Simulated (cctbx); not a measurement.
# Bonding in the diffraction of CaO

CaO (space group Fm3̄m, No. 225), with a = 4.838 Å. Static structure factors of the conventional cell, from a PBE density from GPAW (a 550 eV cutoff and 7 × 7 × 7 k-points), are set against those of free spherical atoms at the same places. The geometry is the one relaxed with PBE. The right panel gives the relative changes of the structure factors for X-rays and for electrons, without the weakest reflections.

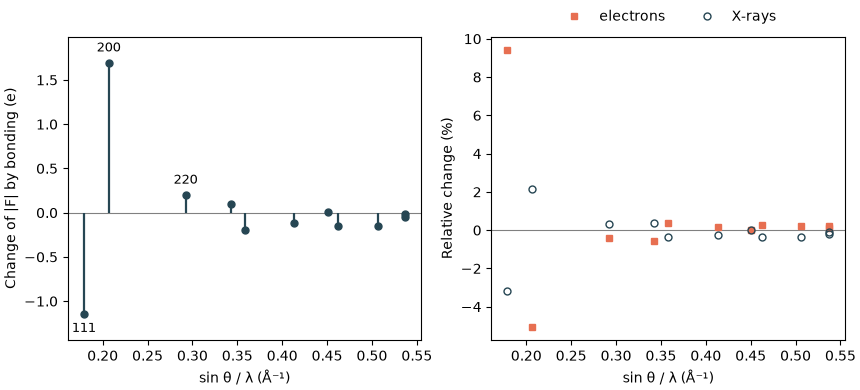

Among the reflections shown the largest change is on 200: |F| goes from 78.37 to 80.07 e, a change of +2.2 %. Past 0.34 Å⁻¹ no reflection shown changes by more than 0.20 e. The outer electrons, which bonding moves, are spread out in space, so they scatter to low angles; the compact cores rule the rest. Electrons feel the nuclei and the electrons together, and at low angles the two nearly cancel, so the same change of density weighs more: for electrons the structure factor of 111 changes by 9.4 %, for X-rays by −3.2 %.

Unless a measurement is named, the values are calculated.

Measured cost of this study's runs, whether or not they are used above (CaO), on shared hosts:

| program | run | level | atoms | k-mesh | cutoff | hardware | wall time |
| --- | --- | --- | --- | --- | --- | --- | --- |
| GPAW | SCF and density | PBE | 2 | 7×7×7 | 550 eV | 4 MPI ranks of Arm Neoverse V1 | 5.1 s |
| cctbx | structure factors | – | – | – | – | 1 thread of Arm Neoverse V1 | 0.39 s |

Each time is that of one step. Some steps read the files of earlier runs, which need not all be listed here.
